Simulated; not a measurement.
Single-point calculation, with input and output: C5H8O2

- system: C5H8O2 (methyl crotonate)
- method: MP2/6-31G*, RHF

A bond length was changed on purpose from its optimised value.

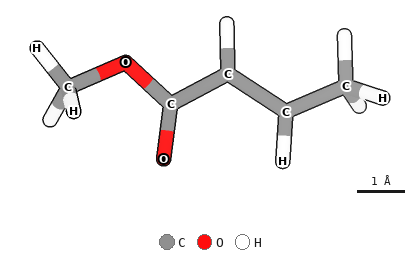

The structure as given in the input (stick view, seen at a tilt).

Input
```yaml
basis:
  gaussian: {orbitals: 6-31G_st_-spherical.json}
crystal:
  periodic: [false, false, false]
  atoms:
    - {symbol: C, position_ang: [-2.836982, 0.818584, 1.111072]}
    - {symbol: C, position_ang: [-1.500062, 0.944834, 0.481992]}
    - {symbol: C, position_ang: [-0.510950, -0.202410, 0.273100]}
    - {symbol: C, position_ang: [0.793170, 0.039550, -0.365540]}
    - {symbol: O, position_ang: [1.201160, 1.099360, -0.768330]}
    - {symbol: O, position_ang: [1.499590, -1.100050, -0.449540]}
    - {symbol: C, position_ang: [2.779700, -0.972280, -1.054180]}
    - {symbol: H, position_ang: [-2.911802, 1.470264, 1.987452]}
    - {symbol: H, position_ang: [-3.619342, 1.144874, 0.418412]}
    - {symbol: H, position_ang: [-3.049712, -0.205906, 1.419452]}
    - {symbol: H, position_ang: [-1.194262, 1.931494, 0.139962]}
    - {symbol: H, position_ang: [-0.731670, -1.218110, 0.582720]}
    - {symbol: H, position_ang: [3.404900, -0.278700, -0.489660]}
    - {symbol: H, position_ang: [3.214740, -1.969360, -1.046130]}
    - {symbol: H, position_ang: [2.687560, -0.604470, -2.077320]}
correlation: {method: mp2, frozen_orbitals: {C: 1, H: 0, O: 1}}
accuracy: high
```

Run on 1 thread of Arm Neoverse V2, 24 GiB of memory available, shared host.

Launch command:
```bash
dft run run.yaml --threads 1 --pin off --max-ram 3480MiB --events-out events.jsonl --progress --plain --runs-dir runs
```

Output
```
Functional definition: HF
  name "HF"
  exchange = exact_x
  correlation = 0
2829 factors; integrals over basis functions are off by at most 2.0e-8 eV
mean field evaluation 1: about -9347.5624 eV, gradient 4.3e1 eV
mean field evaluation 2: about -9347.5696 eV, gradient 4.3e1 eV
mean field evaluation 4: about -9351.9482 eV, gradient 5.5e0 eV
mean field evaluation 8: about -9352.0444 eV, gradient 5.0e-1 eV
mean field -9352.04633124 eV, -343.6813636282 hartree, gradient 1.6e-8 eV, S^2 0.000000; 0 other end points of the search recorded, 0 dependent functions left out; unrestricted orbitals would lower it
mean field evaluation 16: about -9352.2219 eV, gradient 2.9e0 eV
7 core orbitals not correlated: weight in the atoms' cores, before any rotation towards them, 1.000 or more for the frozen orbitals, at most 0.000 for the correlated occupied ones
reference -9352.04633124 eV, -343.6813636282 hartree; 20, 20 occupied and 87, 87 virtual orbitals, 2829 factors
second order -26.80352814 eV of doubles, -0.00000000 eV of singles
Total energy: -9378.84985938 eV, -344.6663751193 hartree
```

Results in brief

| quantity | value |
| --- | --- |
| outcome | converged |
| total energy | −344.666375 hartree |
| SCF energy | −343.681364 hartree |
| MP2 energy | −344.666375 hartree |
| correlation energy | −0.985011 hartree |
| basis functions | 114 |
| SCF solution under orbital rotations | stable within restricted orbitals |
| wall time | 8.7 s |
| peak memory | 0.41 GiB |
